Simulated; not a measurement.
**CsPbCl3 (model cell, started as cubic perovskite with Pb in the octahedra): following an unstable mode**

Which phase does CsPbCl3 (model cell, started as cubic perovskite with Pb in the octahedra) fall into along its unstable mode, and how much energy does it gain?

Method: DFT PBEsol, scalar-relativistic, plane waves, PAW; PAW set soft_1.

**1. The structure**

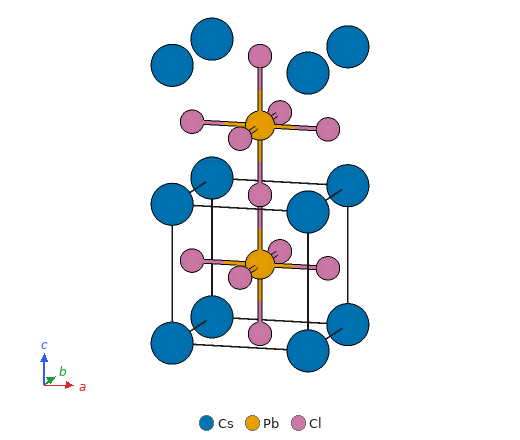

The starting structure, seen slightly off an axis (caesium blue, lead orange, chlorine pink). 1×1×2 cells are drawn. Some periodic images of atoms are drawn too.

**2. Phonons on a q mesh**

The cell comes from relaxations at this level that are not shown. Stability and thermal properties need the whole zone. Linear response on a 2×2×2 q mesh gives force constants as far as a supercell of that size would, and the tensors from the zone-centre run are typed in so that the long-range dipole term is interpolated apart.

Contents of input.yaml:

```yaml
crystal:
  lattice:
    - [5.6180085334, 0.0, 0.0]
    - [0.0, 5.6180085334, 0.0]
    - [0.0, 0.0, 5.6180085334]
  atoms:
    - { symbol: Cs, position: [0.0, 0.0, 0.0] }
    - { symbol: Pb, position: [0.5, 0.5, 0.5] }
    - { symbol: Cl, position: [0.5, 0.5, 0.0] }
    - { symbol: Cl, position: [0.5, 0.0, 0.5] }
    - { symbol: Cl, position: [0.0, 0.5, 0.5] }
kpoints:
  mp_grid: { grid: [8, 8, 8] }
hamiltonian:
  xc: pbesol
  pseudopotentials: { kind: paw, paw: { folder: soft_1 }, xc_functional: pbe }
scf:
  occupations: { method: fixed }
output:
  eigenvalues: true
phonons:
  method: dfpt
  qmesh: [2, 2, 2]
  temperatures: { t_max: 1000, t_step: 50 }
  qpath:
    path:
      - [[0.0, 0.0, 0.0], [0.0, 0.5, 0.0], [0.5, 0.5, 0.0], [0.0, 0.0, 0.0], [0.5, 0.5, 0.5], [0.0, 0.5, 0.0]]
      - [[0.5, 0.5, 0.5], [0.5, 0.5, 0.0]]
    npoints: 10
  non_analytic_term:
    high_frequency_dielectric_tensor: [[4.0408, 0.0, 0.0], [0.0, 4.0408, 0.0], [0.0, 0.0, 4.0408]]
    born_effective_charges:
      - { species: Cs, tensor: [[1.3223, 0.0, 0.0], [0.0, 1.3223, 0.0], [0.0, 0.0, 1.3223]] }
      - { species: Pb, tensor: [[3.9499, 0.0, 0.0], [0.0, 3.9499, 0.0], [0.0, 0.0, 3.9499]] }
      - { species: Cl, tensor: [[-0.7258, 0.0, 0.0], [0.0, -0.7258, 0.0], [0.0, 0.0, -3.8207]] }
      - { species: Cl, tensor: [[-0.7258, 0.0, 0.0], [0.0, -3.8207, 0.0], [0.0, 0.0, -0.7258]] }
      - { species: Cl, tensor: [[-3.8207, 0.0, 0.0], [0.0, -0.7258, 0.0], [0.0, 0.0, -0.7258]] }
    source: "zone-centre run at this cell"
```

On the command line:

```bash
$ dft run input.yaml --threads 4 --pin off --max-ram 16384MiB --backend cpu --events-out ev --progress --plain --runs-dir out
```

Numbers of over 12 decimals in the logs are rounded to 6 here.

Output:

```text
Engine: dft, aarch64-unknown-linux-gnu
Pseudopotentials: kind: paw
Pseudopotential: Cs, paw, valence charge 9, recommended cutoff 420 eV (normal), soft_1/Cs.paw
Pseudopotential: Pb, paw, valence charge 14, recommended cutoff 420 eV (normal), soft_1/Pb.paw
Pseudopotential: Cl, paw, valence charge 7, recommended cutoff 420 eV (normal), soft_1/Cl.paw
Functional definition: PBEsol
  exchange = pbesol_x
  correlation = pbesol_c
Crystal: 5 atoms, lattice volume = 177.316 Å³
Basis set: ecut = 420 eV, 3431 PW (Γ), exchange–correlation on 80×80×80 points (8 copies of the dense FFT grid, shifted against one another)
Bands: 27, of which v1, the nominal top of the filled ones, is band 22 counted from 1 (21 counted from 0)
Symmetry: 48 space group operations
k-points: 35 of 512
Non-local potential: Cs, projectors of the file, l = 0: 3, l = 1: 2, l = 2: 2, l = 3: 2
Non-local potential: Pb, projectors of the file, l = 0: 2, l = 1: 2, l = 2: 2, l = 3: 1
Non-local potential: Cl, projectors of the file, l = 0: 2, l = 1: 2, l = 2: 1
PAW form: soft (Blöchl's): semilocal exchange-correlation on the pseudo side does not see the compensation charge
PAW frozen core: Cs, regenerated for the run's functional, and the local potential with it (the file was generated under x = pbe(κ = 0.804, μ = 0.219515), c = pbe(β = 0.066725))
PAW frozen core: Pb, regenerated for the run's functional, and the local potential with it (the file was generated under x = pbe(κ = 0.804, μ = 0.219515), c = pbe(β = 0.066725))
PAW frozen core: Cl, regenerated for the run's functional, and the local potential with it (the file was generated under x = pbe(κ = 0.804, μ = 0.219515), c = pbe(β = 0.066725))
PAW one-centre angular grid: Cs, 194 points (default); XC on 64 Gauss nodes
PAW one-centre angular grid: Pb, 590 points (default); XC on 64 Gauss nodes
PAW one-centre angular grid: Cl, 110 points (default); XC on 64 Gauss nodes
Initial density: superposition of atomic densities (chi_scale 0.1, normalization cell, long waves kept (reshape's long-wave potential 0.01 eV rms))
Initial wavefunctions: pseudopotential atomic-orbital guess
Functional: x = pbesol(κ = 0.804, μ = 0.123457), c = pbesol(β = 0.046)
SCF iter   1: F=—  HF=-20534.057177 eV  |F-HF|=—  |Δ(HF+E_count)|=         —  Δρ=2.39e-2  dr2=2.20e0  ethr=3.10e-3  ⟨swp⟩=5.0  Hψ=3962  notcnv=0  defer=61
preconditioner: auto → Resta (q_TF=auto, 2.163 Å⁻¹)  ε∞=3.0  [insulator: Δε(μ)=1.494 eV  Ē_g=12.631 eV  n_scr=26 (ndim 8)  ℏωp=18.1 eV  f_vac=0.014  ε∞_Penn≈3.0]
SCF iter   2: F=—  HF=-20533.316875 eV  |F-HF|=—  |Δ(HF+E_count)|=   7.40e-1  Δρ=1.08e-2  dr2=6.67e-1  ethr=3.10e-3  ⟨swp⟩=3.6  Hψ=2169  notcnv=0  defer=73
SCF iter   3: F=—  HF=-20532.999035 eV  |F-HF|=—  |Δ(HF+E_count)|=   3.18e-1  Δρ=3.19e-3  dr2=5.25e-2  ethr=1.52e-3  ⟨swp⟩=3.7  Hψ=2167  notcnv=0  defer=94
SCF iter   4: F=—  HF=-20532.980830 eV  |F-HF|=—  |Δ(HF+E_count)|=   1.82e-2  Δρ=1.16e-3  dr2=3.28e-3  ethr=1.19e-4  ⟨swp⟩=3.0  Hψ=1786  notcnv=0  defer=96
SCF iter   5: F=—  HF=-20532.982002 eV  |F-HF|=—  |Δ(HF+E_count)|=   1.17e-3  Δρ=1.95e-4  dr2=7.22e-5  ethr=7.46e-6  ⟨swp⟩=2.9  Hψ=1551  notcnv=0  defer=102
SCF iter   6: F=—  HF=-20532.982110 eV  |F-HF|=—  |Δ(HF+E_count)|=   1.08e-4  Δρ=2.58e-5  dr2=1.23e-6  ethr=1.64e-7  ⟨swp⟩=2.0  Hψ=1698  notcnv=0  defer=102
SCF iter   7: F=—  HF=-20532.982116 eV  |F-HF|=—  |Δ(HF+E_count)|=   6.07e-6  Δρ=7.04e-6  dr2=6.40e-8  ethr=2.80e-9  ⟨swp⟩=2.0  Hψ=1676  notcnv=0  defer=94
SCF iter   8: F=—  HF=-20532.982116 eV  |F-HF|=—  |Δ(HF+E_count)|=   3.37e-8  Δρ=1.34e-6  dr2=2.78e-9  ethr=1.46e-10  ⟨swp⟩=2.0  Hψ=1645  notcnv=0  defer=94
SCF iter   9: F=—  HF=-20532.982116 eV  |F-HF|=—  |Δ(HF+E_count)|=   2.20e-9  Δρ=2.31e-7  dr2=9.68e-11  ethr=6.32e-12  ⟨swp⟩=2.0  Hψ=1645  notcnv=0  defer=94
SCF iter  10: F=-20532.982116 eV  HF=-20532.982116 eV  |F-HF|=1.09e-11  |Δ(HF+E_count)|=  2.18e-10  Δρ=4.09e-8  dr2=5.08e-12  ethr=1.00e-12  ⟨swp⟩=16.4  Hψ=7232  notcnv=0
SCF 1 converged in 10 iterations: F = -20532.982116 eV  dr2 = 5.08e-12
  greatest PAW one-centre occupation: 0.982 electrons in one spin orbital (limit 2), on the Pb atom at site 1 (counted from 0), in its partial waves of l = 2
NSCF: frozen V_eff on 35 k-points
NSCF: frozen V_eff on 125 k-points
DFPT response loops at q = (0, 0, 0) (fractional): preconditioner auto → Resta (q_TF=auto, 2.163 Å⁻¹)  ε∞=5.7 (no band partly filled); β = 1.00, the filter's whole step (`scf.mixing.beta` (0.50) is not read by the response loops at its default; to damp them type it under 1.00, their step now; it binds the ground state too); Broyden in place of MSR1
NSCF: frozen V_eff on 250 k-points
DFPT response loops at q = (0, 0, -0.5) (fractional): mixed as the last ones told, above
NSCF: frozen V_eff on 250 k-points
DFPT response loops at q = (0, -0.5, -0.5) (fractional): mixed as the last ones told, above
NSCF: frozen V_eff on 250 k-points
DFPT response loops at q = (-0.5, -0.5, -0.5) (fractional): mixed as the last ones told, above
SCF converged after 10 iterations
Free energy (F): -20532.982116 eV
Harris-Foulkes:  -20532.982116 eV  (|F-HF|=1.09e-11)
Internal energy: -20532.982116 eV  (E = F + TS)
E sigma→0 (E₀):  -20532.982116 eV
Fermi energy:    3.945302 eV
--- Per-component energies (eV) ---
  E_band       = -238.535051
  E_kinetic    = 892.681841
  E_local      = -2616.653482  (includes V_loc(G=0)·N_el)
  E_nonlocal   = 426.044347
  E_hartree    = 983.169164
  E_xc         = -702.554641
  E_vxc        = -624.683971  (∫ρ·V_xc dr)
  E_paw        = -17141.423365  (= ΣΔE_a)
  E_vpaw       = -282.262405  (= ΣTr[D̂ρ^β])
  E_aug_tail   = 0.000327  (compensation charges beyond the density's cutoff)
  E_ewald      = -2374.687937
  E_core_change = 0.441631  (= ΣΔE_core)
  E_smearing   = -0.000000  (= −TS)
  E_closure    = 0.000000  (closes the sum)
  Σ components = -20532.982116   (vs F -20532.982116, Δ=0.00e0)
--- Band table (eV; the first three rows and the last of 35) ---
  k-point 0: bands = [... 18 lower, 1.3664, 1.4719, 1.4719, 1.4719, 7.1954, 8.2031, 8.2031, 9.0891, ... 1 higher]
  k-point 1: bands = [... 18 lower, 1.3516, 1.4558, 1.4558, 1.4698, 7.3457, 8.3071, 8.3154, 9.1366, ... 1 higher]
  k-point 2: bands = [... 18 lower, 1.3156, 1.4170, 1.4170, 1.5569, 7.7025, 8.5096, 8.6113, 8.7342, ... 1 higher]
  k-point 34: bands = [... 18 lower, 1.7969, 1.7969, 1.7969, 3.9453, 5.7875, 5.7875, 5.7875, 8.9618, ... 1 higher]
--- Phonons (Γ-DFPT): 4 representative perturbations + reference (Σ response iterations 15) ---
  ASR residual: 5.114e-5 → 0.000e0 eV/Å²; symmetrization residual: 3.862e-5 eV/Å²
  ASR residual per site (eV/Å²): 2.04e-5 4.84e-6 5.11e-5 5.11e-5 5.11e-5
  Γ frequencies (cm⁻¹): -21.53 -21.53 -21.53 0.00 0.00 0.00 20.32 20.32 20.32 51.77 51.77 51.77 136.27 136.27 136.27
--- Phonons (arbitrary-q DFPT): 4 irreducible q on the 2×2×2 mesh ---
  q = [0.0000, 0.0000, 0.0000] (star 1, of the zone-centre solve; hermiticity 3.14e-5, symmetrization 2.83e-12): -21.53 -21.53 -21.53 -0.00 -0.00 -0.00 20.32 20.32 20.32 51.77 51.77 51.77 136.27 136.27 136.27
  q = [0.0000, 0.0000, -0.5000] (star 3, 9 solved perturbations in 975 linear systems a pass and spin channel, the states on 125 of 512 k-point pairs; hermiticity 7.27e-6, symmetrization 2.16e-12): -13.29 -13.29 10.52 10.52 35.23 38.61 42.94 42.94 43.82 43.82 52.10 110.91 136.48 136.48 248.14
  q = [0.0000, -0.5000, -0.5000] (star 3, 9 solved perturbations in 975 linear systems a pass and spin channel, the states on 125 of 512 k-point pairs; hermiticity 5.61e-6, symmetrization 1.89e-13): -47.54 -20.58 -20.58 7.88 34.67 41.34 41.34 45.25 45.25 87.55 102.63 102.63 136.57 220.88 256.91
  q = [-0.5000, -0.5000, -0.5000] (star 1, 4 solved perturbations in 350 linear systems a pass and spin channel, the states on 125 of 512 k-point pairs; hermiticity 7.16e-7, symmetrization 1.50e-11): -47.99 -47.99 -47.99 -11.66 -11.66 -11.66 80.88 80.88 80.88 98.51 98.51 98.51 220.60 220.60 262.90
  sum rule: each row above includes the acoustic sum rule's correction from the zone centre's row sums; it moved no ω² by more than (0.63 cm⁻¹)²
  mesh force constants: q→R imaginary residual 6.57e-18; ASR residual 5.114e-5 → 0.000e0 eV/Å²; symmetrization residual 7.994e-15 eV/Å²
  interpolated dispersion: 63 rows × 15 modes
  density of states and harmonic sums: on the 12×12×12 q-mesh, interpolated from the force constants of a 2×2×2 supercell (with the dipole–dipole term of supplied tensors)
  largest difference from the sums on the solved wave vectors: F 3.48e-2 eV, S 3.65e-5 and C_V 1.56e-5 eV/K
  zero-point energy: 0.064406 eV/cell   skipped modes (ω ≤ 0): 289, of them read as no rigid motion or as one in doubt: 286 (3.394e0 modes/cell left out, lowest -47.99 cm⁻¹)   left out of the sums: 2.26e-1 of the cell's modes: C_V's classical limit lies that fraction below 3 k_B per atom; for a crystal, a wire or a layer, F and S can be off by more, and a phonons.interpolated_qmesh denser along its periods is the remedy for the sampling
```

The job ended after 6.8 min (4 threads of Arm Neoverse V1, shared host; peak memory 1.9 GiB).

This step gave:

```yaml
gap_on_the_k_mesh: 1.842 eV
volume_per_atom: 35.46 Å³
sum_rule_residual_before_enforcement: 5.11e-5 eV/Å²
lowest_frequency_on_the_path: -47.99 cm⁻¹
point_group: m-3m
highest_frequency_on_the_path_or_at_a_solved_wavevector: 262.9 cm⁻¹
highest_optical_mode_at_the_zone_centre_no_lo_to_term: 136.3 cm⁻¹
lowest_optical_zone_centre_mode: -21.53 cm⁻¹
lowest_mode_on_the_q_mesh_acoustic_modes_at_gamma_apart: -47.99 cm⁻¹
```

Frequencies (cm⁻¹) solved at each irreducible wavevector; negative means imaginary. Frequencies by wavevector, by row:

```
q in reciprocal lattice units  star  mode 1  mode 2  mode 3  mode 4  mode 13  mode 14  mode 15
                        0 0 0     1   -21.5   -21.5   -21.5       0    136.3    136.3    136.3
                     0 0 -0.5     3   -13.3   -13.3    10.5    10.5    136.5    136.5    248.1
                  0 -0.5 -0.5     3   -47.5   -20.6   -20.6     7.9    136.6    220.9    256.9
               -0.5 -0.5 -0.5     1     -48     -48     -48   -11.7    220.6    220.6    262.9
```

Interpolated from a 2×2×2 q mesh, with the LO-TO term (at Γ the limit along the path; where Γ stands inside the path, tables give the limit on arrival). Phonon branches along the path, in cm⁻¹:

```
    point  branch 1  branch 2  branch 3  branch 4  branch 12  branch 13  branch 14  branch 15
        Γ       -22       -22         0         0         56        136        136        232
        X       -13       -13        10        10        111        136        136        248
        M       -48       -21       -21         8        103        137        221        257
        Γ       -22       -22         0         0         56        136        136        232
        R       -48       -48       -48       -12         98        221        221        263
        X       -13       -13        10        10        111        136        136        248
jump to R       -48       -48       -48       -12         98        221        221        263
        M       -48       -21       -21         8        103        137        221        257
```

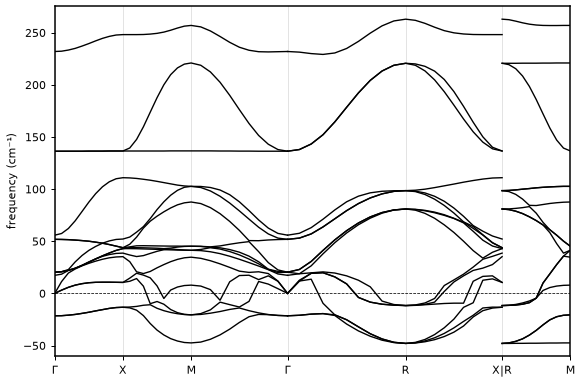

Phonon branches along the path.

Symmetry leaves 4 wavevectors to solve. The lowest mode among them, the acoustic zeros apart, lies at q = (-0.5, -0.5, -0.5) and is imaginary, 48.0i cm⁻¹, so the energy falls along it.

**3. The mode frozen in, largest atomic shift 0 Å**

The mode followed lies at q = (-0.5, -0.5, -0.5) with frequency 48.0i cm⁻¹ and is 3-fold degenerate, the softest among the wavevectors solved. At small amplitude the distorted cell has space group no. 167 by a symmetry search on the positions. The undistorted cell that holds it gives the zero of energy on the same k mesh.

System of this step: CsPbCl3 (model cell, started as cubic perovskite with Pb in the octahedra). It takes space group Pm-3m (No. 221, cubic). Conventional cell: a = 5.618 Å, b = 5.618 Å, c = 5.618 Å, α = 90.00°, β = 90.00°, γ = 90.00°. Nearest to Cs lie 12 Cl at 3.97 Å. Pb has 6 Cl at 2.81 Å nearest. Cl has 2 Pb at 2.81 Å and 4 Cs at 3.97 Å nearest. Farther neighbours and most contacts between anions are not listed.

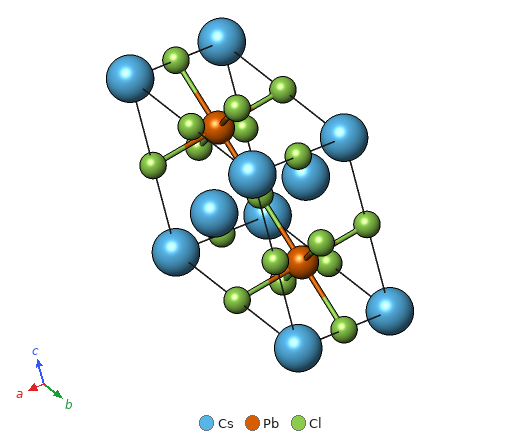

The cell of this step (caesium blue, lead orange, chlorine green). Some periodic images of atoms are drawn too.

Contents of input.yaml:

```yaml
crystal:
  lattice:
    - [5.6180085334, 5.6180085334, 0.0]
    - [5.6180085334, 0.0, 5.6180085334]
    - [5.6180085334, 0.0, -5.6180085334]
  atoms:
    - { symbol: Cs, position: [0.0, 0.0, 0.0] }
    - { symbol: Cs, position: [0.0, 0.5, 0.5] }
    - { symbol: Pb, position: [0.5, 0.25, 0.75] }
    - { symbol: Pb, position: [0.5, 0.75, 0.25] }
    - { symbol: Cl, position: [0.5, 0.0, 1.0] }
    - { symbol: Cl, position: [0.5, 0.5, 0.5] }
    - { symbol: Cl, position: [0.0, 0.0, 0.5] }
    - { symbol: Cl, position: [0.0, 0.5, 0.0] }
    - { symbol: Cl, position: [0.5, 0.0, 0.5] }
    - { symbol: Cl, position: [0.5, 0.5, 0.0] }
kpoints:
  mp_grid: { grid: [6, 6, 6] }
hamiltonian:
  xc: pbesol
  pseudopotentials: { kind: paw, paw: { folder: soft_1 }, xc_functional: pbe }
scf:
  occupations: { method: gaussian, width: 0.02 }
output:
  forces: true
  stress: true
  eigenvalues: true
```

Output:

```text
[...]
Crystal: 10 atoms, lattice volume = 354.631 Å³
Basis set: ecut = 420 eV, 6879 PW (Γ), exchange–correlation on 108×108×108 points (8 copies of the dense FFT grid, shifted against one another)
Bands: 54, of which v1, the nominal top of the filled ones, is band 44 counted from 1 (43 counted from 0)
Symmetry: 96 space group operations
[...]
k-points: 16 of 216
[...]
k-point 0: bands = [... 40 lower, 1.7968, 1.7968, 1.7968, 3.9452, 5.7875, 5.7875, 5.7875, 7.1953, ... 4 higher]
  k-point 1: bands = [... 40 lower, 1.7371, 1.7371, 1.7654, 3.4905, 6.0884, 6.0884, 6.2307, 7.3919, ... 4 higher]
  k-point 2: bands = [... 40 lower, 1.6388, 1.6388, 1.6817, 2.6524, 6.8373, 6.8373, 7.0594, 7.8404, ... 4 higher]
  k-point 15: bands = [... 40 lower, 1.4907, 1.7009, 2.3710, 2.7332, 6.5029, 6.7560, 7.2278, 8.5928, ... 4 higher]
[key lines of the parts left out:]
SCF converged after 8 iterations
Free energy (F): -41065.964600 eV
Fermi energy:    4.866254 eV
P = ⅓ Tr σ = -0.0013 GPa (-0.013 kbar)
```

The job ended after 6.4 s (4 threads; peak memory 0.91 GiB; 24 s of CPU time).

Numbers from this step:

```
pressure                         : -0.001303 GPa
energy from the undistorted cell : 0 meV/atom
```

At this level the gap is 1.84 eV on the k-mesh of the self-consistent run, which can miss the band edges.

**4. The mode frozen in, largest atomic shift 0.45 Å**

The atoms are moved along the unstable eigenvector, the largest shift by 0.45 Å, with the cell fixed.

input.yaml, the sections that differ from step 3:

```yaml
crystal:
  lattice:
    - [5.6180085334, 5.6180085334, 0.0]
    - [5.6180085334, 0.0, 5.6180085334]
    - [5.6180085334, 0.0, -5.6180085334]
  atoms:
    - { symbol: Cs, position: [0.0, 0.0, 0.0] }
    - { symbol: Cs, position: [0.0, 0.5, 0.5] }
    - { symbol: Pb, position: [0.5, 0.25, 0.75] }
    - { symbol: Pb, position: [0.5, 0.75, 0.25] }
    - { symbol: Cl, position: [0.4433610594, 0.0, 1.0] }
    - { symbol: Cl, position: [0.5566389406, 0.5, 0.5] }
    - { symbol: Cl, position: [0.0, -0.0566389406, 0.5] }
    - { symbol: Cl, position: [0.0, 0.5566389406, 0.0] }
    - { symbol: Cl, position: [0.4433610594, 0.0566389406, 0.5] }
    - { symbol: Cl, position: [0.5566389406, 0.4433610594, 0.0] }
# kpoints, hamiltonian, scf, output: as in step 3
```

Output:

```text
[...]
Crystal: 10 atoms, lattice volume = 354.631 Å³
Basis set: ecut = 420 eV, 6879 PW (Γ), exchange–correlation on 108×108×108 points (8 copies of the dense FFT grid, shifted against one another)
Bands: 54, of which v1, the nominal top of the filled ones, is band 44 counted from 1 (43 counted from 0)
Symmetry: 12 space group operations
[...]
k-points: 32 of 216
[...]
k-point 0: bands = [... 40 lower, 1.6716, 1.6716, 1.7110, 3.5692, 5.7409, 5.7409, 5.7625, 7.3678, ... 4 higher]
  k-point 1: bands = [... 40 lower, 1.6199, 1.6199, 1.7170, 3.2239, 6.0075, 6.0075, 6.1096, 7.5505, ... 4 higher]
  k-point 2: bands = [... 40 lower, 1.5377, 1.5377, 1.7491, 2.5487, 6.6845, 6.6845, 6.8257, 7.8682, ... 4 higher]
  k-point 31: bands = [... 40 lower, 1.5476, 1.5476, 2.2023, 2.2023, 6.5850, 6.5850, 7.6211, 7.6211, ... 4 higher]
[key lines of the parts left out:]
SCF converged after 8 iterations
Free energy (F): -41066.066564 eV
Fermi energy:    4.654969 eV
P = ⅓ Tr σ = -0.4016 GPa (-4.016 kbar)
```

It took 12 s on 4 threads; peak memory 1 GiB; 47 s of CPU time.

Numbers from this step:

- pressure: -0.4016 GPa
- gap on the k-mesh: 2.172 eV
- energy from the undistorted cell: -10.20 meV/atom

The energy, extrapolated to zero smearing, is -10.20 meV/atom against the undistorted cell.

The run ends at a pressure of -0.40 GPa, with forces up to 0.016 eV/Å.

**5. Energy along the mode, all amplitudes (two of the runs are shown above)**

An imaginary frequency means negative curvature, so the energy should fall and then rise again as anharmonic terms take over.

Numbers from this step:

```yaml
depth_at_the_lowest_point_sampled: 10.20 meV/atom
largest_atomic_shift_at_that_point: 0.45 Å
```

Energy from the parent against largest atomic shift:

```
largest atomic shift (Å)  energy from the parent (meV/atom)
                   0.000                                  0
                   0.040                             -0.143
                   0.080                             -0.568
                   0.140                              -1.69
                   0.220                              -3.90
                   0.320                              -7.17
                   0.450                              -10.2
                   0.600                              -6.82
```

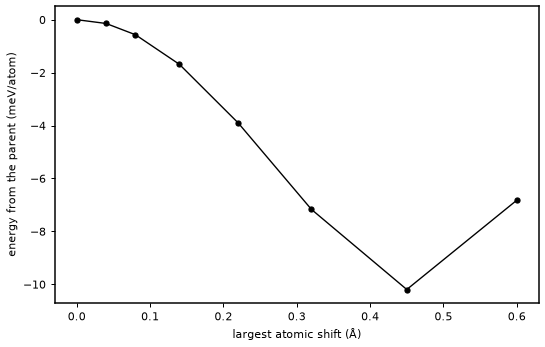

Energy from the parent, plotted against largest atomic shift.

Displacement at unit largest shift by atom:

```
atom   x (Å)   y (Å)   z (Å)   size
 Cs1   0.000   0.000   0.000  0.000
 Cs2   0.000   0.000   0.000  0.000
 Pb3   0.000   0.000   0.000  0.000
 Pb4   0.000   0.000   0.000  0.000
 Cl5  -0.707  -0.707   0.000  1.000
 Cl6   0.707   0.707   0.000  1.000
 Cl7  -0.707   0.000  -0.707  1.000
 Cl8   0.707   0.000   0.707  1.000
 Cl9   0.000  -0.707   0.707  1.000
Cl10   0.000   0.707  -0.707  1.000
```

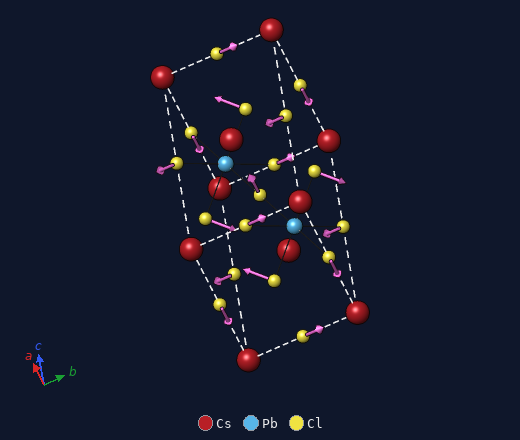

Displacement at unit largest shift as arrows, the longest 1.000 Å. Some periodic images of atoms are drawn too.

The lowest of the steps tried is at 0.45 Å, 10.2 meV/atom below the parent; the bottom of the well need not coincide with a step.

(Continued in part 2 of 3.)

[Logs are printed without paths, hosts, clocks, repeated set-up lines and the standing remarks that a program may print on its own settings, such as how far it seeks lower states.]

[Hosts, paths, dates, database ids (printed as entryN), source tags and the programs' standing remarks are cut or masked in the printed files.]
